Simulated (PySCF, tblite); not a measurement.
# C5H9GeNS: geometry, infrared bands and NMR shifts

Aim: predict the infrared bands and NMR shifts of C5H9GeNS (`N#CC[S][GeH]1[CH2]C[CH2]1`).

Programs: tblite 0.8.0 and PySCF 2.14.0, with density-fitted response routines of our own. Each step states its level of theory. These are calculated values for one molecule in the gas phase, unless marked as measured. Atoms count from 0, in the outputs and in this text.

## Step 1: The molecule as given

17 atoms, charge 0, multiplicity 1; geometry from: force field or distance geometry start.

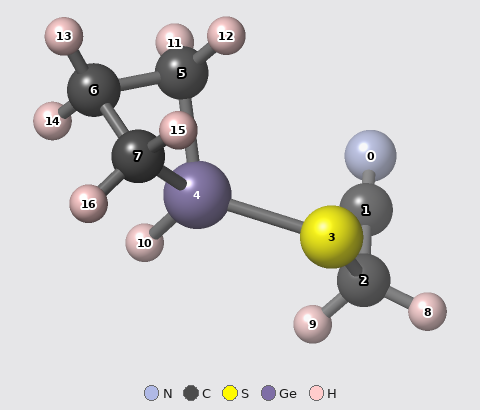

As it starts; nitrogen light blue, carbon dark grey, sulfur yellow, germanium purple, hydrogen pink, atoms numbered.

## Step 2: Relaxing the molecule with GFN2-xTB

Job settings and geometry (Å):

```
{"job": {"kind": "relax", "xc": "GFN2-xTB", "basis": "xTB"}, "charge": 0, "multiplicity": 1}
N      3.424600     1.637200     0.275000
C      3.180300     0.504200     0.321100
C      2.925300    -0.950500     0.399900
S      1.292400    -1.231700     1.150800
Ge    -0.171100    -0.440100    -0.297300
C     -1.114200     1.115800     0.306800
C     -2.300000     0.639800    -0.506000
C     -2.024700    -0.735900     0.082500
H      3.741300    -1.429600     0.975800
H      2.874500    -1.310600    -0.637600
H      0.263400    -0.450500    -1.774100
H     -0.715000     2.055900    -0.123800
H     -1.303000     1.213100     1.406200
H     -3.259900     1.085600    -0.253300
H     -2.045500     0.678300    -1.584300
H     -2.301800    -0.869700     1.150900
H     -2.473700    -1.499100    -0.603800
```

Command:

```console
$ OMP_NUM_THREADS=1 python probes_run.py task.json out
```

This one command runs all jobs of the session in turn.

Standard output:

```text
step      E/eV     max force
  0    -633.48457    4.787
  1    -633.98075    4.739
  2    -633.89685    8.264
  3    -634.38227    1.993
  4    -634.51611    1.252
  5    -634.60206    1.007
  6    -634.63707    0.492
  7    -634.66580    0.412
  8    -634.69140    0.564
  9    -634.70686    0.422
 10    -634.71762    0.292
 11    -634.72853    0.319
 12    -634.74407    0.481
 13    -634.76447    0.568
 14    -634.78385    0.383
 15    -634.79667    0.302
 16    -634.80505    0.187
 17    -634.81191    0.255
 18    -634.81713    0.188
 19    -634.82077    0.134
 20    -634.82382    0.119
 21    -634.82709    0.182
 22    -634.83055    0.190
 23    -634.83382    0.164
 24    -634.83664    0.155
 25    -634.83898    0.109
 26    -634.84105    0.103
 27    -634.84337    0.099
 28    -634.84633    0.161
 29    -634.84972    0.170
 30    -634.85263    0.125
 31    -634.85418    0.094
 32    -634.85500    0.074
 33    -634.85591    0.095
 34    -634.85692    0.106
 35    -634.85777    0.099
 36    -634.85839    0.083
 37    -634.85893    0.061
 38    -634.85951    0.064
 39    -634.86007    0.070
 40    -634.86056    0.056
 41    -634.86104    0.064
 42    -634.86169    0.068
 43    -634.86264    0.104
 44    -634.86389    0.142
 45    -634.86518    0.129
 46    -634.86626    0.084
 47    -634.86706    0.074
 48    -634.86763    0.054
 49    -634.86806    0.065
 50    -634.86850    0.057
 51    -634.86906    0.075
 52    -634.86978    0.070
 53    -634.87058    0.065
 54    -634.87134    0.064
 55    -634.87196    0.055
 56    -634.87260    0.076
 57    -634.87326    0.070
 58    -634.87394    0.062
 59    -634.87450    0.053
 60    -634.87508    0.059
 61    -634.87569    0.072
 62    -634.87646    0.096
 63    -634.87735    0.096
 64    -634.87824    0.078
 65    -634.87901    0.072
 66    -634.87974    0.071
 67    -634.88044    0.084
 68    -634.88118    0.087
 69    -634.88188    0.065
 70    -634.88265    0.063
 71    -634.88315    0.063
 72    -634.88389    0.076
 73    -634.88455    0.066
 74    -634.88501    0.044
 75    -634.88529    0.043
 76    -634.88544    0.056
 77    -634.88564    0.061
 78    -634.88584    0.043
 79    -634.88620    0.026
 80    -634.88630    0.034
 81    -634.88642    0.035
 82    -634.88657    0.031
 83    -634.88672    0.032
 84    -634.88698    0.036
 85    -634.88727    0.040
 86    -634.88753    0.036
 87    -634.88775    0.050
 88    -634.88798    0.036
 89    -634.88826    0.043
 90    -634.88867    0.060
 91    -634.88895    0.064
 92    -634.88935    0.054
 93    -634.88978    0.042
 94    -634.89020    0.032
 95    -634.89051    0.033
 96    -634.89071    0.036
 97    -634.89086    0.033
 98    -634.89107    0.041
 99    -634.89133    0.024
100    -634.89151    0.020
101    -634.89161    0.027
102    -634.89168    0.021
103    -634.89177    0.034
104    -634.89188    0.020
105    -634.89197    0.023
106    -634.89201    0.016
107    -634.89203    0.017
108    -634.89205    0.015
109    -634.89207    0.008
```

Relaxation path: (not every step is listed) (the energy doesn't fall at every step)

| step | energy from step 0 (eV) | largest force (eV/Å) |
| --- | --- | --- |
| 0 | 0.0000 | 4.7872 |
| 1 | -0.4962 | 4.7389 |
| 2 | -0.4123 | 8.2639 |
| 3 | -0.8977 | 1.9926 |
| 4 | -1.0315 | 1.2522 |
| 5 | -1.1175 | 1.0068 |
| 6 | -1.1525 | 0.4920 |
| 7 | -1.1812 | 0.4118 |
| 8 | -1.2068 | 0.5639 |
| 17 | -1.3273 | 0.2552 |
| 26 | -1.3565 | 0.1030 |
| 35 | -1.3732 | 0.0993 |
| 44 | -1.3793 | 0.1416 |
| 53 | -1.3860 | 0.0651 |
| 62 | -1.3919 | 0.0964 |
| 71 | -1.3986 | 0.0629 |
| 80 | -1.4017 | 0.0344 |
| 89 | -1.4037 | 0.0428 |
| 98 | -1.4065 | 0.0408 |
| 104 | -1.4073 | 0.0204 |
| 105 | -1.4074 | 0.0234 |
| 106 | -1.4074 | 0.0164 |
| 107 | -1.4075 | 0.0171 |
| 108 | -1.4075 | 0.0149 |
| 109 | -1.4075 | 0.0083 |

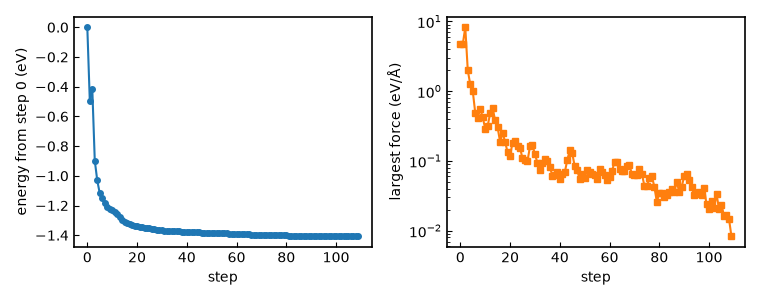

Energy and largest force along the relaxation.

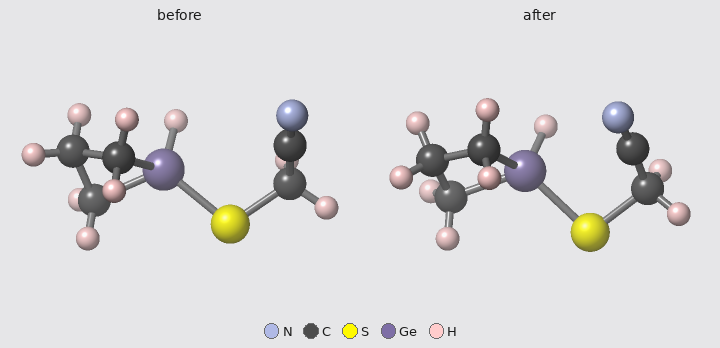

The geometry before (left) and after (right).

Distances of close pairs at the start and the end, largest changes first:

| bond | before (Å) | after (Å) | change (Å) |
| --- | --- | --- | --- |
| Ge4–C7 | 1.915 | 2.003 | +0.088 |
| Ge4–C5 | 1.917 | 2.004 | +0.086 |
| S3–Ge4 | 2.206 | 2.259 | +0.053 |
| C1–C2 | 1.479 | 1.429 | -0.050 |
| C7–H16 | 1.120 | 1.087 | -0.034 |
| C5–H12 | 1.120 | 1.089 | -0.031 |
| C2–S3 | 1.819 | 1.847 | +0.028 |
| C5–C6 | 1.514 | 1.538 | +0.023 |

The final coordinates are the input of the step that follows.

## Step 3: Harmonic vibrations with GFN2-xTB

Job settings and geometry (Å):

```
{"job": {"kind": "ir", "xc": "GFN2-xTB", "basis": "xTB"}, "charge": 0, "multiplicity": 1}
N      2.622493     1.587679     0.054132
C      2.799636     0.475161     0.257232
C      2.929011    -0.927338     0.501164
S      1.301966    -1.601195     1.059263
Ge    -0.071840    -0.503340    -0.358281
C     -0.878270     1.264049     0.131700
C     -2.260877     0.701051    -0.236987
C     -2.039384    -0.820337    -0.161094
H      3.630609    -1.123645     1.311812
H      3.241102    -1.450674    -0.404083
H      0.545595    -0.643705    -1.764013
H     -0.594837     2.167512    -0.398473
H     -0.793070     1.451582     1.200753
H     -3.056682     1.053363     0.419269
H     -2.512629     0.986495    -1.258223
H     -2.273601    -1.207972     0.829688
H     -2.596219    -1.396656    -0.894847
```

Standard output:

```text
mode    cm-1     km/mol
  1      33.4      3.38
  2      45.4      7.75
  3      67.1      0.54
  4      99.7      5.18
  5     110.4      6.72
  6     175.8      3.19
  7     186.7      0.48
  8     336.3     15.77
  9     363.0      2.70
 10     406.2     43.18
 11     490.8      5.59
 12     493.3     35.23
 13     559.0     49.51
 14     592.2    162.19
 15     630.2     48.30
 16     689.5     21.09
 17     693.7     39.43
 18     782.5     59.81
 19     835.6      6.01
 20     876.0     48.82
 21     959.9      5.62
 22     982.5      1.42
 23     997.5      3.66
 24    1039.8      0.27
 25    1065.7      2.31
 26    1107.1      0.50
 27    1158.3      0.85
 28    1170.7      3.32
 29    1183.7      8.57
 30    1212.7      0.10
 31    1290.2      0.02
 32    1384.1     11.89
 33    1440.4      2.88
 34    1443.8      0.98
 35    1494.9      0.98
 36    1714.1    493.82
 37    2389.0    154.36
 38    2960.4      1.22
 39    2972.4     14.32
 40    2981.3     10.92
 41    2990.6      0.09
 42    2991.3     63.51
 43    2992.0     41.27
 44    3009.0     49.08
 45    3025.4     24.99
```

The strongest bands and the atoms that carry them (share of the mass-weighted mode):

| cm⁻¹ | km/mol | atoms |
| --- | --- | --- |
| 559 | 49.5 | C5 33 %, C7 32 %, Ge4 15 % |
| 592 | 162.2 | H10 76 % |
| 782 | 59.8 | C7 19 %, H16 19 %, C5 19 %, H11 18 % |
| 876 | 48.8 | H14 18 %, H13 16 %, H12 12 %, H15 11 % |
| 1714 | 493.8 | H10 98 % |
| 2389 | 154.4 | C1 60 %, N0 39 % |
| 2991 | 63.5 | H12 52 %, H13 29 %, H15 11 % |
| 3009 | 49.1 | H16 84 % |

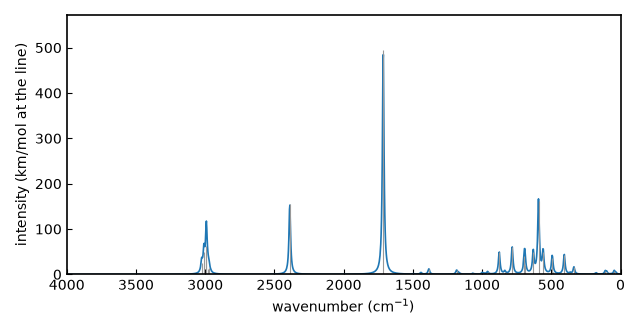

The infrared spectrum from these modes, unscaled. Lines are broadened to a width of 14 cm⁻¹ (Lorentzian).

## Step 4: Nuclear shieldings: PBE0/pcSseg-1

The job, as its differences from that of step 3:

```diff
@@ -1,2 +1,2 @@
-{"job": {"kind": "ir", "xc": "GFN2-xTB", "basis": "xTB"}, "charge": 0, "multiplicity": 1}
+{"job": {"kind": "nmr", "xc": "PBE0", "basis": "pcSseg-1"}, "charge": 0, "multiplicity": 1}
 N      2.622493     1.587679     0.054132
```

With the program's defaults for keys left out, this is: GIAO PBE0/pcSseg-1 NMR shielding, non-relativistic, gas phase.

Standard output:

```text
coarse grid: 67000 points
cycle   1  E = -2724.7765016081  dE =  2.477e-01  |g| = 1.017e+00  |ddm| = 3.938e+00
cycle   2  E = -2724.5339725061  dE =  2.425e-01  |g| = 1.434e+00  |ddm| = 1.692e+00
cycle   3  E = -2724.8685175331  dE = -3.345e-01  |g| = 4.019e-01  |ddm| = 1.260e+00
cycle   4  E = -2724.9010423918  dE = -3.252e-02  |g| = 1.035e-01  |ddm| = 2.977e-01
cycle   5  E = -2724.9029100952  dE = -1.868e-03  |g| = 2.340e-02  |ddm| = 9.736e-02
cycle   6  E = -2724.9030597823  dE = -1.497e-04  |g| = 5.114e-03  |ddm| = 2.792e-02
cycle   7  E = -2724.9030644679  dE = -4.686e-06  |g| = 1.750e-03  |ddm| = 6.193e-03
final grid: 140168 points
cycle   8  E = -2724.9030976289  dE =  4.898e-07  |g| = 2.249e-03  |ddm| = 5.066e-03
cycle   9  E = -2724.9030961255  dE =  1.503e-06  |g| = 3.333e-03  |ddm| = 6.225e-03
cycle  10  E = -2724.9030989356  dE = -2.810e-06  |g| = 6.043e-04  |ddm| = 3.649e-03
cycle  11  E = -2724.9030990145  dE = -7.899e-08  |g| = 1.139e-04  |ddm| = 4.418e-04
cycle  12  E = -2724.9030990171  dE = -2.564e-09  |g| = 9.976e-06  |ddm| = 9.777e-05
cycle  13  E = -2724.9030990171  dE = -2.774e-11  |g| = 3.628e-06  |ddm| = 1.304e-05
converged SCF energy = -2724.9030990171

GIAO shielding tensors (ppm)
atom      isotropic    diamagn.    paramagn.     s11        s22        s33       span
  0 N      -39.820     340.004    -379.824   -205.759   -179.549    265.847    471.606
  1 C       64.322     264.700    -200.378    -57.860    -42.068    292.893    350.752
  2 C      171.767     254.297     -82.530    161.192    171.918    182.192     21.001
  3 S      569.867    1058.978    -489.111    435.772    501.302    772.526    336.754
  4 Ge    1300.088    2757.509   -1457.420   1179.976   1335.573   1384.715    204.739
  5 C      148.980     252.496    -103.516    107.234    158.644    181.063     73.829
  6 C      162.393     252.128     -89.735    141.134    171.669    174.377     33.243
  7 C      156.317     253.546     -97.229    112.111    169.695    187.144     75.033
  8 H       28.698      27.156       1.542     22.749     25.951     37.394     14.645
  9 H       28.394      28.979      -0.585     22.885     26.383     35.913     13.029
 10 H       25.367      30.856      -5.489     18.944     21.883     35.274     16.331
 11 H       29.202      32.712      -3.510     23.928     27.658     36.020     12.093
 12 H       29.155      32.892      -3.736     25.103     28.613     33.750      8.647
 13 H       29.490      29.747      -0.256     24.594     26.500     37.376     12.783
 14 H       29.510      31.501      -1.991     25.762     27.394     35.373      9.611
 15 H       29.253      31.675      -2.423     25.226     27.955     34.576      9.350
 16 H       29.588      30.910      -1.322     24.599     26.640     37.526     12.927
```

It took 49 s on 1 thread of Arm Neoverse V1, shared host; peak memory 1 GiB.

Shifts follow as δ = σ(reference) − σ, with reference shieldings (ppm) from runs at the same level and on the same kind of geometry: 1H TMS 31.72, 13C TMS 186.9, 15N NH3 267.7, 33S CS2 504, 73Ge GeMe4 1331. The references are single molecules in the gas phase, so shifts against H2O, NH3, PH3, H3PO4 or CFCl3 are not on the usual liquid scales and can be off by tens of ppm. Atoms listed in one row are averaged.

| atoms | environment | σ (ppm) | δ (ppm) |
| --- | --- | --- | --- |
| C1 | nitrile carbon | 64.3 | 122.6 |
| C5, C7 | sp3 CH2 bonded to Ge | 152.6 | 34.3 |
| C6 | sp3 CH2 in a ring | 162.4 | 24.5 |
| C2 | sp3 CH2 bonded to S, α to a nitrile | 171.8 | 15.2 |
| H10 | hydrogen on a germanium bonded to 2 C, S, in a 4-membered ring | 25.37 | 6.35 |
| H8, H9 | hydrogen on an sp3 CH2 bonded to S, α to a nitrile | 28.55 | 3.17 |
| H12, H15 | hydrogen on an sp3 CH2 bonded to Ge | 29.20 | 2.51 |
| H11, H16 | hydrogen on an sp3 CH2 bonded to Ge | 29.40 | 2.32 |
| H13 | hydrogen on an sp3 CH2 in a ring | 29.49 | 2.23 |
| H14 | hydrogen on an sp3 CH2 in a ring | 29.51 | 2.21 |
| N0 | nitrile nitrogen | -39.8 | 307.5 |
| S3 | sulfur bonded to C, Ge | 570 | -66 |
| Ge4 | germanium bonded to 2 C, S, H, in a 4-membered ring | 1300 | 31 |

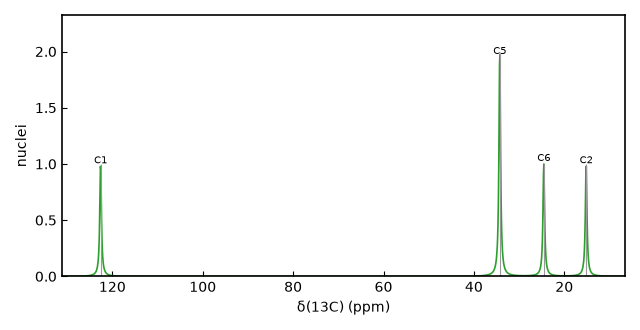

13C lines at the computed shifts, without couplings. Lines are broadened to a width of 0.43 ppm (Lorentzian).

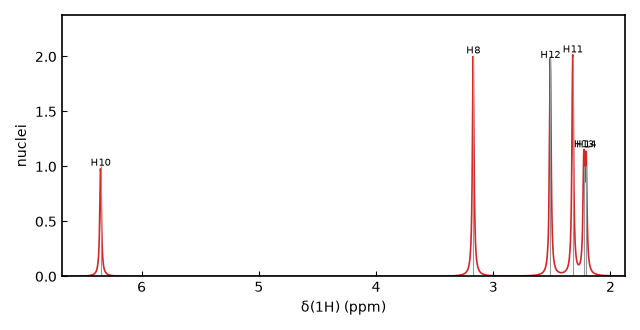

1H lines at the computed shifts, without couplings. Lines are broadened to a width of 0.02 ppm (Lorentzian).

Charges from the same density, by scheme (e):

| atoms | Mulliken | IAO | Hirshfeld | ESP fit |
| --- | --- | --- | --- | --- |
| N0 | -0.24 | -0.24 | -0.20 | -0.44 |
| C1 | 0.06 | 0.13 | 0.08 | 0.39 |
| C2 | -0.27 | -0.37 | -0.05 | -0.41 |
| S3 | -0.19 | -0.15 | -0.10 | -0.25 |
| Ge4 | 0.44 | 0.66 | 0.34 | 0.34 |
| C5, C7 | -0.43 | -0.49 | -0.15 | -0.21 |
| C6 | -0.21 | -0.26 | -0.07 | 0.03 |

ESP fit charges:

N0 -0.44; C1 0.39; C2 -0.41; S3 -0.25; Ge4 0.34; C5 -0.11; C6 0.03; C7 -0.31; H8 0.26; H9 0.20; H10 -0.04; H11 0.03; H12 0.06; H13 0.01; H14 0.04; H15 0.13; H16 0.07

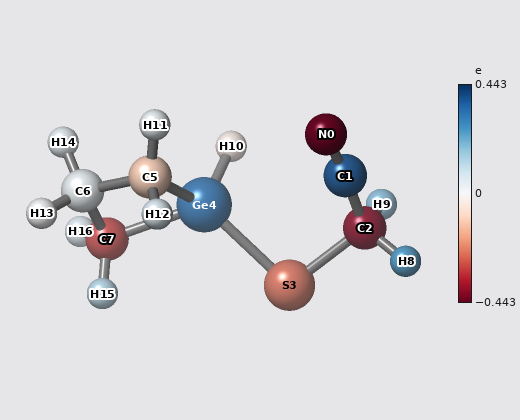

ESP fit charges, as colours on the atoms.

Mayer bond orders: N0–C1 2.99, C1–C2 1.00, C2–S3 0.97, S3–Ge4 0.93, Ge4–C5 0.98, C5–C6 0.98, C6–C7 0.98, C7–Ge4 0.99.

Ring of atoms Ge4, C5, C6, C7: NICS(0) -0.8, NICS(1) -1.1, NICS(1)zz 4.8 ppm (means of both faces).

## Step 5: Outcome

```
                                                               quantity                                   value
                              strongest single infrared mode (GFN2-xTB)                   1714 cm⁻¹, 494 km/mol
                                           zero-point energy (GFN2-xTB)                           77.8 kcal/mol
13C shifts against TMS (PBE0/pcSseg-1, means over atoms taken as alike)             122.6, 34.3, 24.5, 15.2 ppm
 1H shifts against TMS (PBE0/pcSseg-1, means over atoms taken as alike)  6.35, 3.17, 2.51, 2.32, 2.23, 2.21 ppm
                                 15N shifts against NH3 (PBE0/pcSseg-1)                               307.5 ppm
                                 33S shifts against CS2 (PBE0/pcSseg-1)                                 -66 ppm
                              73Ge shifts against GeMe4 (PBE0/pcSseg-1)                                  31 ppm
```

What this shows: The optimisation took 109 steps and gained 1.408 eV; among the close pairs (by a distance rule), Ge4–C7 changed most, from 1.915 to 2.003 Å. All 45 modes are real, so the xTB geometry is a minimum. The strongest single mode, at 1714 cm⁻¹, moves mainly H10. GFN2-xTB is a fitted tight-binding method: band positions and strengths are rough. Its intensities can rank the bands wrongly. C1 (nitrile carbon) lies farthest downfield among carbon, at 122.6 ppm; this is the usual window of a C≡N carbon, which has no attached hydrogen. At PBE0/pcSseg-1: Shielding is most anisotropic at N0 (span 472 ppm, paramagnetic term -380 ppm). Spin-orbit coupling is left out, which matters for shieldings and couplings at and beside the heavy atoms.
